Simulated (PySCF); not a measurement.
C₄H₃BF₂S₂: excited-state calculation

System: C₄H₃BF₂S₂, SMILES FB(F)c1ccc(S)s1.
Method: TDA PW91/pcSseg-1, vertical, gas phase, core orbitals frozen in the response (PySCF 2.14.0).

The geometry comes from this level: GFN2-xTB. It belongs to a series of runs on one base structure; here: PW91/pcSseg-1; 25 states, TDA; aux def2-universal-jkfit.

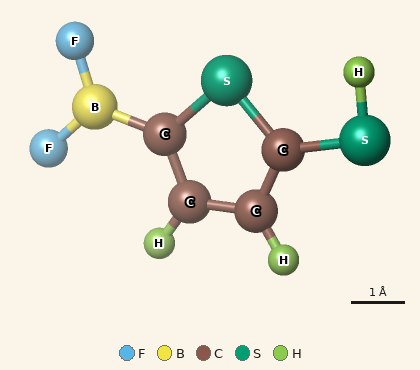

Figure 1. The structure as given in the input (ball-and-stick view, seen at a tilt). Bond lengths as drawn: B–C 1.53 Å, B–F 1.32 Å, C–C 1.37 to 1.40 Å, C–H 1.07 to 1.08 Å, C–S 1.73 to 1.75 Å and H–S 1.33 Å.

### Input
```
{"job": {"kind": "uv", "xc": "PW91", "basis": "pcSseg-1", "nstates": 25, "ntriplets": 5, "tda": true, "scf": {"aux": "def2-universal-jkfit"}}, "charge": 0, "multiplicity": 1}
F     -3.369859    -0.136421    -0.157865
B     -2.378914     0.523637     0.420052
F     -2.767551     1.484985     1.240304
C     -0.917594     0.179079     0.143222
C     -0.427073    -0.801288    -0.693281
C      0.967940    -0.876617    -0.743810
C      1.565215     0.057081     0.064154
S      3.286384     0.275122     0.267675
S      0.406079     1.035518     0.891649
H     -1.081311    -1.445309    -1.253342
H      1.521905    -1.577890    -1.340095
H      3.195977     1.281417     1.135311
```

The first line tells a small driver script what to run in PySCF; the rest is the geometry in Å.

Run on 1 CPU thread, shared host.

Launch command:
```bash
OMP_NUM_THREADS=1 python <driver script> task.json out
```

### Output
```
final grid: 118856 points
cycle   1  E = -1174.9626472189  dE =  1.354e+00  |g| = 7.765e-01  |ddm| = 3.829e+00
cycle   2  E = -1174.6210172690  dE =  3.416e-01  |g| = 1.492e+00  |ddm| = 1.815e+00
cycle   3  E = -1175.0612232806  dE = -4.402e-01  |g| = 2.267e-01  |ddm| = 1.517e+00
cycle   4  E = -1175.0757879708  dE = -1.456e-02  |g| = 7.884e-02  |ddm| = 3.537e-01
cycle   5  E = -1175.0770267348  dE = -1.239e-03  |g| = 3.120e-02  |ddm| = 9.170e-02
cycle   6  E = -1175.0771628647  dE = -1.361e-04  |g| = 1.923e-02  |ddm| = 4.700e-02
cycle   7  E = -1175.0772631613  dE = -1.003e-04  |g| = 4.412e-03  |ddm| = 2.376e-02
cycle   8  E = -1175.0772683222  dE = -5.161e-06  |g| = 1.343e-03  |ddm| = 6.594e-03
cycle   9  E = -1175.0772687331  dE = -4.109e-07  |g| = 3.990e-04  |ddm| = 1.513e-03
cycle  10  E = -1175.0772687764  dE = -4.332e-08  |g| = 8.535e-05  |ddm| = 5.106e-04
cycle  11  E = -1175.0772687768  dE = -4.336e-10  |g| = 8.183e-05  |ddm| = 1.728e-04
cycle  12  E = -1175.0772687782  dE = -1.348e-09  |g| = 1.781e-05  |ddm| = 8.990e-05
cycle  13  E = -1175.0772687783  dE = -7.594e-11  |g| = 5.994e-06  |ddm| = 1.772e-05
converged SCF energy = -1175.0772687783

Static polarisability (au): isotropic 90.277, principal 40.825 89.478 140.530

Singlet excitations
state   eV       nm        f      main configurations
  1   4.2403    292.4   0.00040   H->L+1 1.00
  2   4.2972    288.5   0.36902   H->L 0.85
  3   5.1883    239.0   0.03839   H-1->L 0.78, H->L+2 0.14
  4   5.3372    232.3   0.00001   H-1->L+1 1.00
  5   5.5974    221.5   0.00010   H->L+3 0.98
  6   5.8991    210.2   0.14819   H->L+2 0.47, H-2->L 0.27
  7   6.2186    199.4   0.00002   H->L+4 0.77, H-2->L+1 0.20
  8   6.3260    196.0   0.04662   H-2->L 0.58, H->L+2 0.20, H-1->L+2 0.10
  9   6.3886    194.1   0.00160   H-2->L+1 0.77, H->L+4 0.19
 10   6.5286    189.9   0.00009   H-3->L 0.96
 11   6.5954    188.0   0.00017   H->L+5 0.65, H-1->L+3 0.28
 12   6.6157    187.4   0.00002   H-1->L+3 0.64, H->L+5 0.29
 13   6.7168    184.6   0.00054   H-4->L 0.88
 14   7.0569    175.7   0.00193   H-5->L 0.93
 15   7.1698    172.9   0.14950   H-1->L+2 0.45, H->L+6 0.41
 16   7.3098    169.6   0.00081   H-1->L+4 0.71, H-6->L 0.28
 17   7.3403    168.9   0.00325   H-6->L 0.60, H-1->L+4 0.22, H->L+7 0.12
 18   7.4098    167.3   0.00029   H->L+7 0.82
 19   7.4268    166.9   0.00081   H-3->L+1 0.90
 20   7.5818    163.5   0.09651   H->L+6 0.48, H-1->L+2 0.19, H-4->L+1 0.09
 21   7.6379    162.3   0.03849   H-2->L+2 0.56, H-8->L 0.15, H-4->L+1 0.12
 22   7.7098    160.8   0.00022   H-2->L+3 0.87
 23   7.8205    158.5   0.00096   H-1->L+5 0.81
 24   7.8724    157.5   0.00004   H-9->L 0.60, H->L+8 0.40
 25   7.9421    156.1   0.01792   H->L+8 0.49, H-9->L 0.33, H-1->L+5 0.11

Triplet excitations (Tamm-Dancoff, eV): 2.8889 4.0068 4.0394 4.9185 5.0188
```

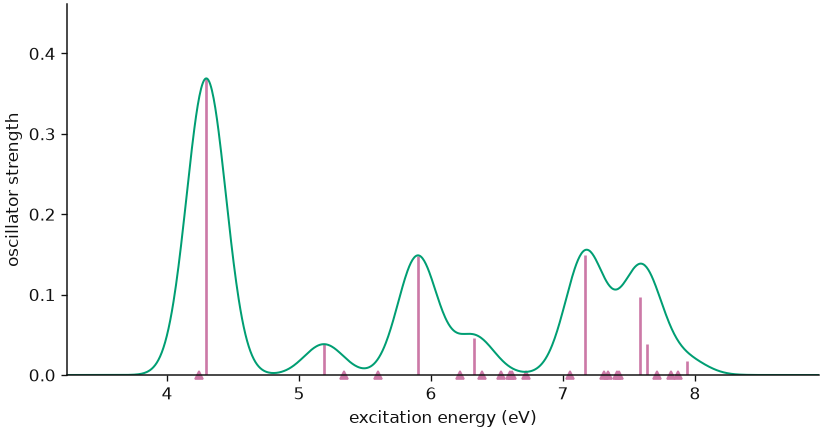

Figure 2. Computed excitations as sticks (degenerate states added up, dark ones marked on the axis), with a Gaussian envelope of 0.35 eV full width at half maximum, scaled to the tallest. Of the 25 states the lowest lies at 4.24 eV (f = 0.000); the strongest line is at 4.30 eV, or 289 nm (f = 0.369).

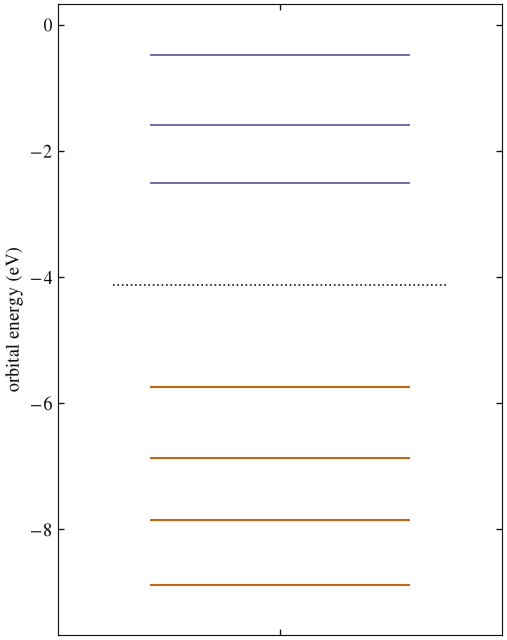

Figure 3. Orbital energies near the frontier; the dotted line parts filled from empty levels, and levels within 0.02 eV of each other stand side by side. Highest filled −5.75 eV, lowest empty −2.51 eV, 3.24 eV apart.

### Key numbers

- outcome: converged
- total energy: −1175.077269 hartree
- HOMO: −5.75 eV
- LUMO: −2.51 eV
- dipole moment: 2.44 D
- mean polarisability: 90.28 a.u.
- lowest singlet excitation: 4.24 eV
- wall time: 52 s
- peak memory: 0.62 GiB

### Notes

Settings chosen away from the usual ones: PW91/pcSseg-1; 25 states, TDA; aux def2-universal-jkfit.

Hardware: one thread of Arm Neoverse N1. The machine was shared with other jobs.
